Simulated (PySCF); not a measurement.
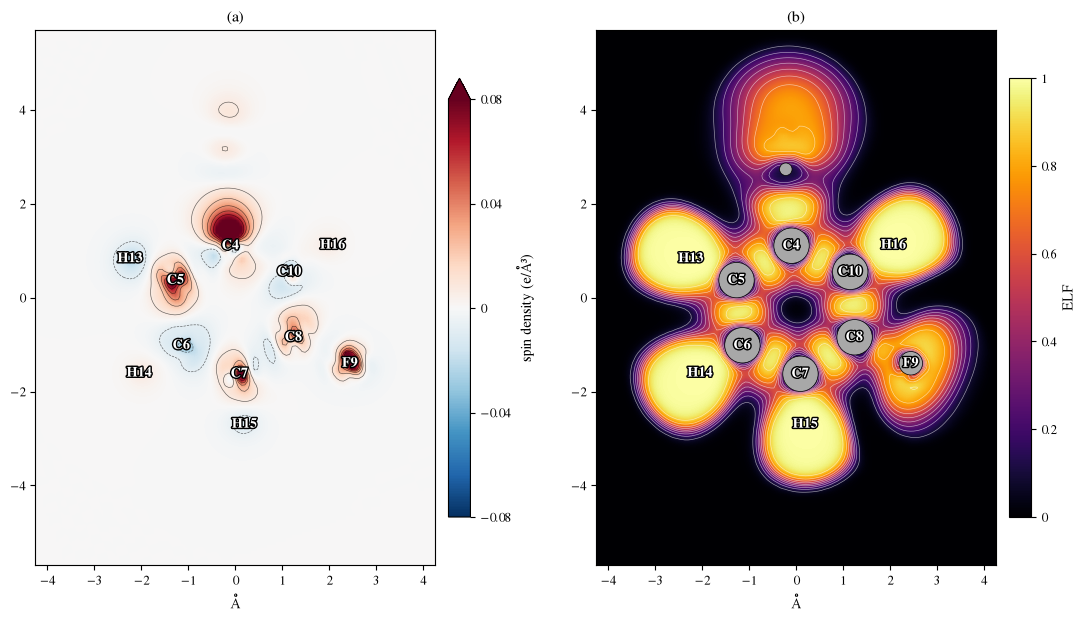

*C$_{6}$H$_{6}$BFO$_{2}$ (charge +1, doublet). (a) spin density; (b) ELF on the plane of atoms C8, C10 and H16. Grey discs cover the atomic cores in the ELF map.*

Geometry: GFN2-xTB.

These are results of UKS B3LYP, pcH-1 on B C F H O, non-relativistic, mean-field spin-orbit, GIAO (PySCF), not measurements.

The calculation's input:

```
{"job": {"kind": "epr", "basis": "pcH-1"}, "charge": 1, "multiplicity": 2}
O      2.734646     0.463084     1.008116
B      1.961497     0.605319    -0.047654
O      2.244496     1.120008    -1.212729
C      0.386652     0.057193     0.094118
C      0.092892    -1.185550    -0.434677
C     -1.254930    -1.496936    -0.597871
C     -2.244278    -0.647327    -0.153283
C     -1.902292     0.571735     0.420464
F     -2.827795     1.409626     0.846526
C     -0.560132     0.916785     0.589025
H      2.525018     0.090074     1.863532
H      3.109038     1.480566    -1.424665
H      0.854482    -1.873976    -0.761706
H     -1.505035    -2.442040    -1.060777
H     -3.288688    -0.932102    -0.179596
H     -0.333171     1.872485     1.039766
```

Command:

```sh
OMP_NUM_THREADS=1 python probes_run.py task.json out
```

Question: What does the map show?

Answer:
- The plane passes through C, F and H nuclei.
- C–F (1.32 Å): the ELF peaks at about 0.85 between the atoms (a polar covalent bond).
- C–C (1.37 Å): the ELF peaks at about 0.95 between the atoms (a covalent bond).
- C–H (1.08 Å): the ELF climbs to about 1 towards the hydrogen, as it does in any bond to H: an ordinary covalent bond to hydrogen.
- The ELF also peaks beside F9 and O1, away from the bonds: non-bonding electrons, paired or unpaired.
- The unpaired spin (1 electron) lies mostly on C5 (about 0.3), C8 (about 0.2), C7 (about 0.2), C4 (about 0.2) and F9 (about 0.1), in electrons by Hirshfeld's partition.

The PySCF run behind this (16 atoms in its input) took 1.7 min on one thread of Arm Neoverse V2, with a peak memory of 1.1 GiB. The host was shared, so the time is rough.
